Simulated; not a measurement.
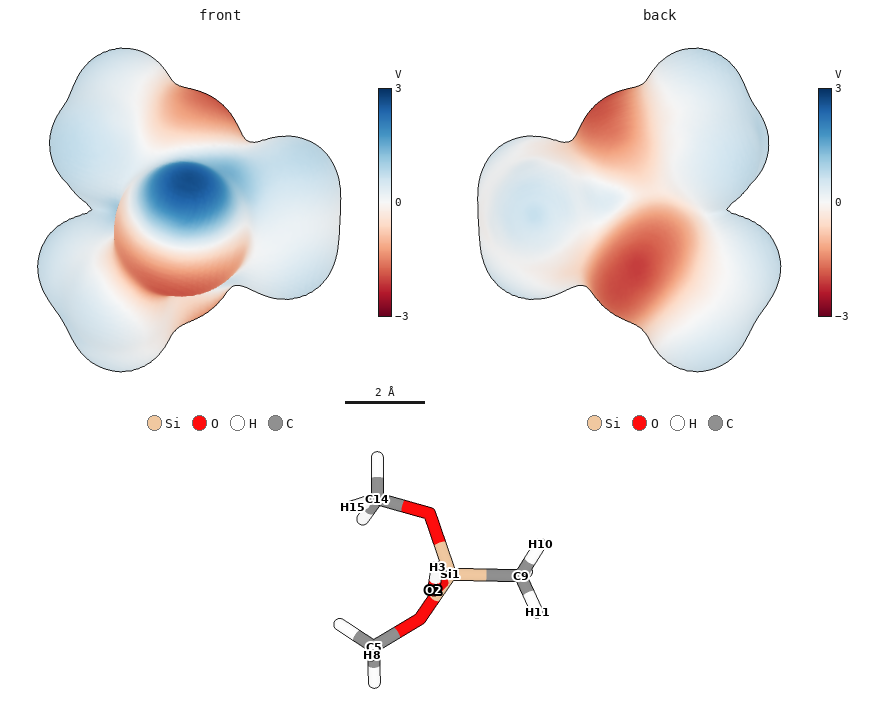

Figure 1: C3H10O3Si. The electrostatic potential painted on the density surface at 0.002 e/bohr³, seen from the front and from behind; the colour scale runs from red (negative) to blue (positive). The bare structure is drawn below in the same view.

The calculation used an electronic-structure code, RKS B3LYP-D4/6-31G.

Input

```
crystal:
  periodic: [false, false, false]
  atoms:
    - { symbol: Si, position_ang: [0.0, 0.0, 0.0] }
    - { symbol: O, position_ang: [0.0, 0.0, 1.68] }
    - { symbol: H, position_ang: [-0.9095, -0.2814, 2.0171] }
    - { symbol: O, position_ang: [1.5842, 0.0, -0.5594] }
    - { symbol: C, position_ang: [2.3503, -1.1632, -0.836] }
    - { symbol: H, position_ang: [1.7187, -1.9052, -1.3675] }
    - { symbol: H, position_ang: [3.2179, -0.8926, -1.4733] }
    - { symbol: H, position_ang: [2.7141, -1.6023, 0.1163] }
    - { symbol: C, position_ang: [-0.8808, 1.5259, -0.6227] }
    - { symbol: H, position_ang: [-1.9334, 1.2723, -0.8671] }
    - { symbol: H, position_ang: [-0.8624, 2.3106, 0.1622] }
    - { symbol: H, position_ang: [-0.3704, 1.9025, -1.5336] }
    - { symbol: O, position_ang: [-0.7913, -1.3709, -0.5594] }
    - { symbol: C, position_ang: [-1.5365, -2.2685, 0.2501] }
    - { symbol: H, position_ang: [-1.2251, -2.1576, 1.3097] }
    - { symbol: H, position_ang: [-2.6187, -2.04, 0.1571] }
    - { symbol: H, position_ang: [-1.349, -3.3106, -0.083] }
basis:
  gaussian: { orbitals: "6-31G" }
hamiltonian:
  xc: b3lyp
  dispersion: d4
relax:
  f_tol: 0.02
  max_steps: 40
output:
  orbitals: {}
```

Launched as:

```sh
dft run input.yaml --threads 1 --pin off --max-ram 2048MiB --backend cpu --events-out ev --progress --plain --runs-dir out
```

The fields are those of the run's last geometry, not of the input's.

> Where is the surface potential most negative and most positive?

The most negative region (about −2.0 V, or −46 kcal/mol for a unit charge) lies over O4, the most positive (about +2.5 V, or +58 kcal/mol for a unit charge) over H3. O4 is a likely acceptor of a hydrogen bond.

Timing: the B3LYP-D4/6-31G relaxation behind this (17 atoms in its input) took 2.8 min on one thread of Arm Neoverse V2, with a peak memory of 0.22 GiB. The host was shared, so the time is rough. The program was a development build.
